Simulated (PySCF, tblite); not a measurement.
**C₅H₁₁BS: geometry, infrared bands and NMR shifts**

Aim: predict the infrared bands and NMR shifts of C₅H₁₁BS (`CS[C@@H]1BCCC1`).

Programs: tblite 0.8.0 and PySCF 2.14.0, with density-fitted response routines of our own. Each step states its level of theory. These are calculated values for one molecule in the gas phase, unless marked as measured. Atoms count from 0, in the outputs and in this text.

### Step 1. The molecule as given

18 atoms, charge 0, multiplicity 1; geometry from: force field or distance geometry start.

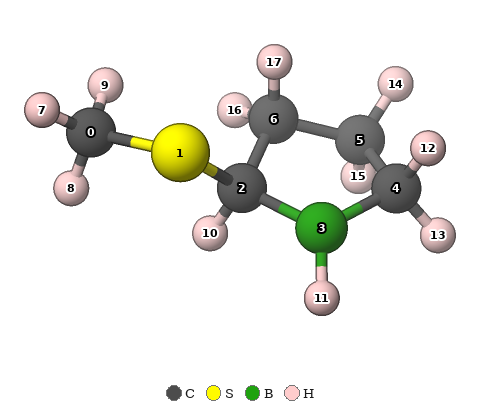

As it starts; carbon dark grey, sulfur yellow, boron green, hydrogen pink, atoms numbered.

### Step 2. Optimising the geometry with GFN2-xTB

The job: settings as JSON, then the geometry in Å.

```
{"job": {"kind": "relax", "xc": "GFN2-xTB", "basis": "xTB"}, "charge": 0, "multiplicity": 1}
C      2.921000     0.556400     0.070100
S      1.544900     1.135700    -1.004100
C      0.381800    -0.173300    -0.477900
B     -0.880800    -0.154300    -1.448200
C     -2.186300    -0.086300    -0.551500
C     -1.693000    -0.324900     0.858900
C     -0.218300     0.103600     0.901000
H      3.801000     1.216200    -0.086700
H      3.192500    -0.487900    -0.184900
H      2.612400     0.617500     1.143000
H      0.842400    -1.176500    -0.524600
H     -0.874000    -0.861300    -2.392700
H     -2.635100     0.930300    -0.642400
H     -2.918200    -0.858500    -0.865500
H     -2.295200     0.257000     1.600300
H     -1.766100    -1.407100     1.115000
H      0.332300    -0.460400     1.691700
H     -0.170100     1.180100     1.146700
```

Command:

```console
$ OMP_NUM_THREADS=1 python probes_run.py task.json out
```

One launch serves the whole session: the jobs run in the order shown.

The log of the run:

```text
step      E/eV     max force
  0    -564.82215    1.956
  1    -564.99936    1.415
  2    -565.11064    0.767
  3    -565.15448    0.640
  4    -565.18990    0.405
  5    -565.21018    0.387
  6    -565.22956    0.333
  7    -565.24485    0.282
  8    -565.25859    0.286
  9    -565.27018    0.268
 10    -565.27952    0.183
 11    -565.28656    0.183
 12    -565.29276    0.189
 13    -565.29893    0.187
 14    -565.30437    0.185
 15    -565.30845    0.152
 16    -565.31149    0.121
 17    -565.31407    0.125
 18    -565.31633    0.123
 19    -565.31826    0.123
 20    -565.32000    0.135
 21    -565.32150    0.105
 22    -565.32253    0.078
 23    -565.32321    0.069
 24    -565.32385    0.085
 25    -565.32466    0.100
 26    -565.32564    0.094
 27    -565.32661    0.084
 28    -565.32740    0.087
 29    -565.32803    0.071
 30    -565.32855    0.054
 31    -565.32896    0.052
 32    -565.32927    0.038
 33    -565.32954    0.045
 34    -565.32981    0.044
 35    -565.33012    0.052
 36    -565.33042    0.043
 37    -565.33067    0.040
 38    -565.33087    0.036
 39    -565.33104    0.036
 40    -565.33125    0.036
 41    -565.33151    0.038
 42    -565.33174    0.040
 43    -565.33190    0.028
 44    -565.33205    0.033
 45    -565.33225    0.039
 46    -565.33256    0.061
 47    -565.33291    0.063
 48    -565.33315    0.036
 49    -565.33330    0.032
 50    -565.33346    0.040
 51    -565.33370    0.053
 52    -565.33402    0.063
 53    -565.33430    0.045
 54    -565.33451    0.034
 55    -565.33471    0.032
 56    -565.33496    0.055
 57    -565.33523    0.061
 58    -565.33545    0.043
 59    -565.33562    0.032
 60    -565.33582    0.046
 61    -565.33606    0.047
 62    -565.33629    0.036
 63    -565.33644    0.023
 64    -565.33655    0.023
 65    -565.33667    0.029
 66    -565.33680    0.029
 67    -565.33691    0.023
 68    -565.33700    0.024
 69    -565.33708    0.022
 70    -565.33717    0.024
 71    -565.33725    0.018
 72    -565.33732    0.017
 73    -565.33738    0.019
 74    -565.33746    0.025
 75    -565.33753    0.019
 76    -565.33760    0.020
 77    -565.33767    0.023
 78    -565.33775    0.037
 79    -565.33784    0.043
 80    -565.33793    0.030
 81    -565.33801    0.020
 82    -565.33808    0.024
 83    -565.33816    0.029
 84    -565.33823    0.027
 85    -565.33830    0.018
 86    -565.33836    0.020
 87    -565.33843    0.025
 88    -565.33849    0.026
 89    -565.33852    0.016
 90    -565.33853    0.007
```

Along the way: (not every step is listed)

```csv
step,energy from step 0 (eV),largest force (eV/Å)
0,0.0000,1.9556
1,-0.1772,1.4145
2,-0.2885,0.7667
3,-0.3323,0.6397
4,-0.3678,0.4050
5,-0.3880,0.3874
6,-0.4074,0.3330
7,-0.4227,0.2824
8,-0.4364,0.2861
15,-0.4863,0.1520
22,-0.5004,0.0783
29,-0.5059,0.0708
36,-0.5083,0.0435
43,-0.5098,0.0281
50,-0.5113,0.0396
57,-0.5131,0.0608
64,-0.5144,0.0226
71,-0.5151,0.0176
78,-0.5156,0.0375
85,-0.5162,0.0185
86,-0.5162,0.0203
87,-0.5163,0.0252
88,-0.5163,0.0260
89,-0.5164,0.0162
90,-0.5164,0.0066
```

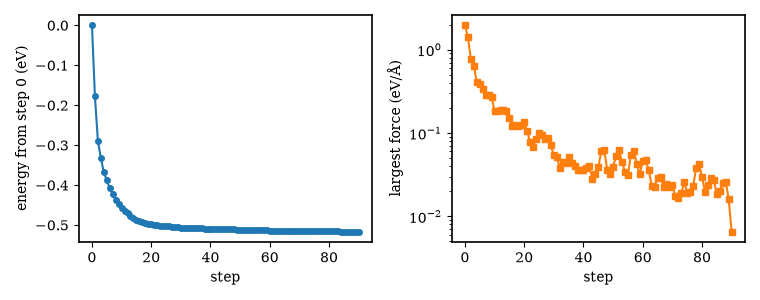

Energy and force, step by step.

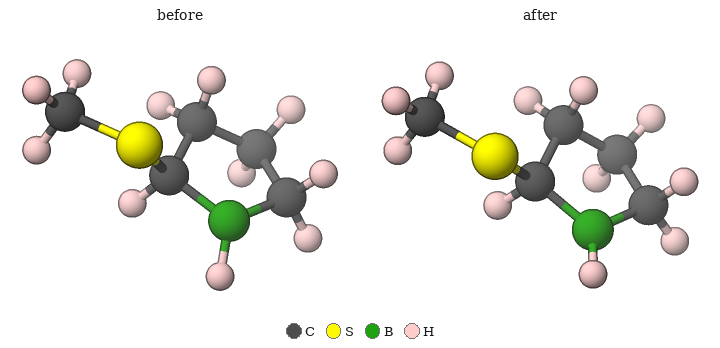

Before and after, at one scale.

Close pairs (by a distance rule), those that changed most:

```csv
bond,before (Å),after (Å),change (Å)
C0–H9,1.118,1.086,-0.032
C5–H14,1.118,1.090,-0.028
C0–H7,1.111,1.085,-0.026
C6–H16,1.116,1.091,-0.026
C4–C5,1.513,1.538,+0.025
C5–H15,1.114,1.092,-0.022
C0–H8,1.109,1.087,-0.022
C4–H12,1.115,1.095,-0.020
```

The final coordinates are the input of the step that follows.

### Step 3. Vibrational analysis with GFN2-xTB

The job: settings as JSON, then the geometry in Å.

```
{"job": {"kind": "ir", "xc": "GFN2-xTB", "basis": "xTB"}, "charge": 0, "multiplicity": 1}
C      2.969336     0.488156     0.116623
S      1.652359     0.955854    -1.048501
C      0.320088    -0.175516    -0.490578
B     -0.929630    -0.259936    -1.455808
C     -2.198050    -0.197696    -0.533156
C     -1.664659    -0.394054     0.895855
C     -0.256181     0.202575     0.882224
H      3.838455     1.083682    -0.142368
H      3.197470    -0.568659     0.006032
H      2.659930     0.709888     1.133670
H      0.795837    -1.161648    -0.443842
H     -0.891442    -0.344245    -2.616575
H     -2.619586     0.808962    -0.622861
H     -3.013912    -0.882326    -0.763963
H     -2.295106     0.072382     1.653240
H     -1.606308    -1.462305     1.115631
H      0.348738    -0.159897     1.714335
H     -0.316096     1.291101     0.948399
```

The log of the run:

```text
mode    cm-1     km/mol
  1      54.5      2.61
  2      81.9      2.87
  3     152.9      0.52
  4     183.3      0.99
  5     209.7      1.53
  6     274.3      0.47
  7     324.4      2.54
  8     459.3      0.71
  9     495.5      0.83
 10     619.0     25.12
 11     722.1     13.42
 12     734.3      5.22
 13     777.3     82.13
 14     830.5      8.64
 15     876.2     10.65
 16     906.9      6.72
 17     934.2      5.17
 18     938.7     11.14
 19     945.1     17.17
 20     971.0      6.53
 21    1012.3     14.97
 22    1071.0     38.78
 23    1082.3      3.36
 24    1100.2      6.53
 25    1127.8    106.07
 26    1172.1      3.21
 27    1196.4      0.72
 28    1240.4     10.02
 29    1265.5     12.22
 30    1307.3      1.17
 31    1315.0      1.88
 32    1319.0      3.67
 33    1443.8     16.41
 34    1452.0      6.56
 35    1457.6      5.54
 36    1489.0      0.20
 37    1501.7      0.14
 38    2699.9     97.81
 39    2898.2     15.72
 40    2938.1     12.00
 41    2966.2      6.63
 42    2980.3     88.48
 43    2985.5     24.36
 44    2993.8     59.41
 45    3002.0     47.88
 46    3016.6     12.83
 47    3029.1     12.08
 48    3060.3      6.34
```

Which atoms move in the most intense modes:

```csv
cm⁻¹,km/mol,atoms
619,25.1,"H11 24 %, B3 14 %, C5 13 %, C4 13 %"
777,82.1,"B3 20 %, C2 15 %, H11 14 %, C4 14 %"
1071,38.8,"H10 38 %, B3 14 %"
1128,106.1,"B3 37 %, C2 18 %, H10 10 %"
2700,97.8,H11 92 %
2980,88.5,"H17 34 %, H15 30 %, H16 19 %"
2994,59.4,"H14 61 %, H16 12 %"
3002,47.9,H13 81 %
```

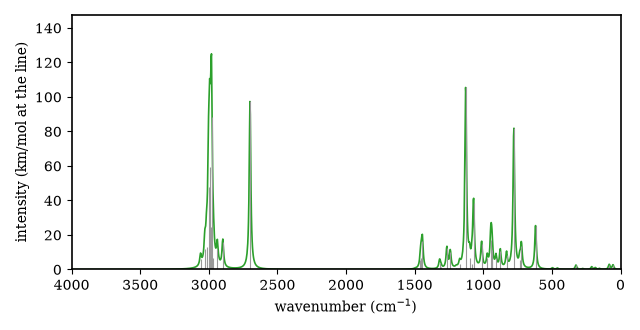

The infrared spectrum from these modes, unscaled. Lines are broadened to a width of 14 cm⁻¹ (Lorentzian).

### Step 4. Shielding tensors: PBE0/pcSseg-1

Same as in step 3 but for these lines:

```diff
@@ -1,2 +1,2 @@
-{"job": {"kind": "ir", "xc": "GFN2-xTB", "basis": "xTB"}, "charge": 0, "multiplicity": 1}
+{"job": {"kind": "nmr", "xc": "PBE0", "basis": "pcSseg-1"}, "charge": 0, "multiplicity": 1}
 C      2.969336     0.488156     0.116623
```

Method: GIAO PBE0/pcSseg-1 NMR shielding, non-relativistic, gas phase.

The log of the run:

```text
coarse grid: 14960 points
cycle   1  E = -619.6310941160  dE =  6.494e-01  |g| = 3.935e-01  |ddm| = 3.714e+00
cycle   2  E = -619.6262026206  dE =  4.891e-03  |g| = 4.338e-01  |ddm| = 8.012e-01
cycle   3  E = -619.6746460627  dE = -4.844e-02  |g| = 5.457e-02  |ddm| = 4.404e-01
cycle   4  E = -619.6752969887  dE = -6.509e-04  |g| = 2.394e-02  |ddm| = 1.003e-01
cycle   5  E = -619.6754333417  dE = -1.364e-04  |g| = 6.148e-03  |ddm| = 3.226e-02
cycle   6  E = -619.6754420640  dE = -8.722e-06  |g| = 2.034e-03  |ddm| = 7.758e-03
final grid: 138088 points
cycle   7  E = -619.7180730164  dE = -3.871e-05  |g| = 1.060e-02  |ddm| = 3.550e-02
cycle   8  E = -619.7180535866  dE =  1.943e-05  |g| = 1.377e-02  |ddm| = 2.189e-02
cycle   9  E = -619.7181013751  dE = -4.779e-05  |g| = 5.870e-04  |ddm| = 1.315e-02
cycle  10  E = -619.7181014504  dE = -7.526e-08  |g| = 2.553e-04  |ddm| = 9.709e-04
cycle  11  E = -619.7181014663  dE = -1.596e-08  |g| = 5.436e-05  |ddm| = 2.835e-04
cycle  12  E = -619.7181014671  dE = -7.292e-10  |g| = 1.940e-05  |ddm| = 8.269e-05
converged SCF energy = -619.7181014671

GIAO shielding tensors (ppm)
atom      isotropic    diamagn.    paramagn.     s11        s22        s33       span
  0 C      163.412     250.838     -87.427    143.804    161.188    185.243     41.439
  1 S      497.914    1056.424    -558.511    336.116    445.863    711.762    375.646
  2 C      131.923     253.465    -121.542    119.814    122.983    152.971     33.158
  3 B        6.623     188.390    -181.767    -63.362    -25.623    108.854    172.216
  4 C      152.872     254.402    -101.530    137.395    152.455    168.767     31.373
  5 C      156.456     248.564     -92.108    130.331    164.485    174.552     44.220
  6 C      146.418     249.622    -103.203    117.137    154.662    167.456     50.319
  7 H       29.711      28.477       1.234     24.770     26.422     37.942     13.172
  8 H       29.601      30.202      -0.600     25.130     27.292     36.382     11.251
  9 H       29.169      31.034      -1.865     23.457     28.628     35.421     11.963
 10 H       29.294      32.866      -3.571     23.582     30.602     33.699     10.117
 11 H       23.672      29.561      -5.889     17.926     25.770     27.321      9.395
 12 H       30.614      30.059       0.555     25.706     28.770     37.365     11.660
 13 H       29.711      29.221       0.490     24.862     28.153     36.118     11.256
 14 H       29.435      30.252      -0.817     24.334     27.639     36.333     11.999
 15 H       30.222      31.436      -1.214     25.112     28.912     36.642     11.529
 16 H       28.957      32.755      -3.798     23.455     30.156     33.261      9.806
 17 H       30.136      32.516      -2.379     24.817     31.187     34.405      9.589
```

It took 26 s on 1 thread of Arm Neoverse V1, shared host; peak memory 0.82 GiB.

The references, computed at this level on geometries of the same kind, shield at (ppm): 1H TMS 31.72, 13C TMS 186.9, 11B BF3·OEt2 100.1, 33S CS2 504. Their shielding less the atom's gives the shift. The references are single molecules in the gas phase. Atoms listed in one row are averaged.

```csv
atoms,environment,σ (ppm),δ (ppm),δ scaled to CDCl3
C2,sp3 CH bonded to B and S,131.9,55.0,47.4
C6,sp3 CH2 in a ring,146.4,40.5,37.6
C4,sp3 CH2 bonded to B,152.9,34.1,31.3
C5,sp3 CH2 in a ring,156.5,30.5,27.8
C0,methyl carbon bonded to S,163.4,23.5,16.6
H11,"hydrogen on a boron bonded to 2 C, in a 5-membered ring",23.67,8.04,–
H16,hydrogen on an sp3 CH2 in a ring,28.96,2.76,2.71
H10,hydrogen on an sp3 CH bonded to B and S,29.29,2.42,2.39
H14,hydrogen on an sp3 CH2 in a ring,29.44,2.28,2.26
"H7, H8, H9",hydrogen on a methyl carbon bonded to S,29.49,2.22,2.20
H13,hydrogen on an sp3 CH2 bonded to B,29.71,2.01,2.00
H17,hydrogen on an sp3 CH2 in a ring,30.14,1.58,1.60
H15,hydrogen on an sp3 CH2 in a ring,30.22,1.49,1.51
H12,hydrogen on an sp3 CH2 bonded to B,30.61,1.10,1.15
S1,sulfide sulfur,498,6,–
B3,"boron bonded to 2 C, H, in a 5-membered ring",6.6,93.4,–
```

The scaled column applies a straight-line fit of computed shieldings to shifts measured in CDCl3, with any fitted terms for Cl, Br or S neighbours (root-mean-square error 0.16 ppm for H, 1.9 ppm for C).

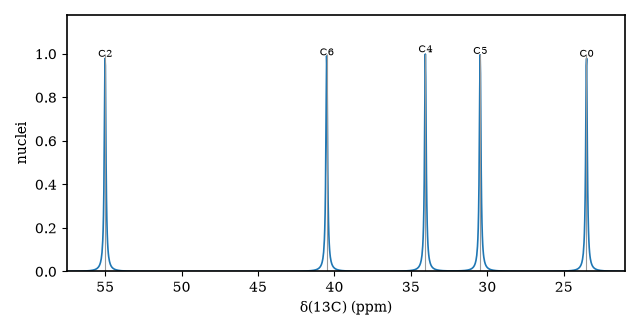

13C lines at the computed shifts, without couplings. Lines are broadened to a width of 0.13 ppm (Lorentzian).

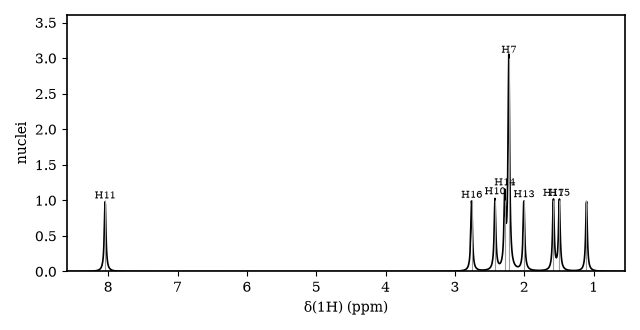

1H lines at the computed shifts, without couplings. Lines are broadened to a width of 0.03 ppm (Lorentzian).

The run also stored atomic charges by several schemes (e):

```csv
atoms,Mulliken,IAO,Hirshfeld,ESP fit
C0,-0.37,-0.50,-0.12,-0.50
S1,-0.03,0.07,-0.02,-0.22
C2,-0.63,-0.33,-0.10,-0.13
B3,0.48,0.20,0.18,0.31
C4,-0.49,-0.42,-0.14,-0.13
C5,-0.20,-0.25,-0.07,-0.05
C6,-0.15,-0.26,-0.08,0.06
```

Mulliken charges:

C0 -0.37; S1 -0.03; C2 -0.63; B3 0.48; C4 -0.49; C5 -0.20; C6 -0.15; H7 0.15; H8 0.14; H9 0.15; H10 0.17; H11 0.03; H12 0.14; H13 0.14; H14 0.12; H15 0.11; H16 0.12; H17 0.12

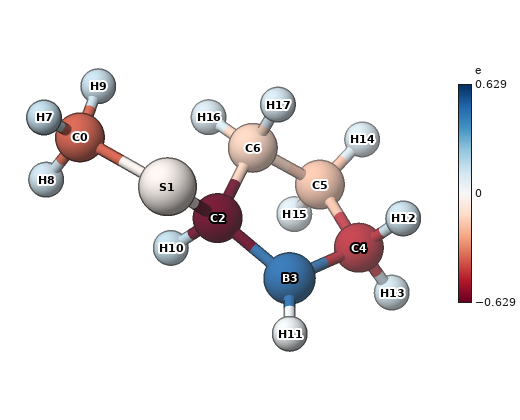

Mulliken charges, as colours on the atoms.

Mayer bond orders: C0–S1 0.99, S1–C2 1.01, C2–B3 0.90, B3–C4 0.99, C4–C5 1.05, C5–C6 1.03, C6–C2 0.98.

Ring of atoms C2, B3, C4, C5, C6: NICS(0) 0.7, NICS(1) -3.0, NICS(1)zz -2.5 ppm (means of both faces).

### Step 5. Results

| quantity | value |
| --- | --- |
| strongest single infrared mode (GFN2-xTB) | 1128 cm⁻¹, 106 km/mol |
| zero-point energy (GFN2-xTB) | 93.8 kcal/mol |
| 13C shifts against TMS (PBE0/pcSseg-1) | 55.0, 40.5, 34.1, 30.5, 23.5 ppm |
| 1H shifts against TMS (PBE0/pcSseg-1, means over atoms taken as alike) | 8.04, 2.76, 2.42, 2.28, 2.22, 2.01, 1.58, 1.49, 1.10 ppm |
| 33S shifts against CS2 (PBE0/pcSseg-1) | 6 ppm |
| 11B shifts against BF3·OEt2 (PBE0/pcSseg-1) | 93.4 ppm |

What this shows: Relaxing lowered the energy by 0.516 eV in 90 steps; the close pair that moved most is C0–H9, from 1.118 to 1.086 Å. All 48 modes are real, so the xTB geometry is a minimum. The strongest single mode, at 1128 cm⁻¹, is spread over many atoms; the largest shares are those of B3, C2. Unscaled tight-binding wavenumbers are off by several per cent, some by more. Its intensities can rank the bands wrongly. At PBE0/pcSseg-1: Shielding is most anisotropic at S1 (span 376 ppm, paramagnetic term -559 ppm).
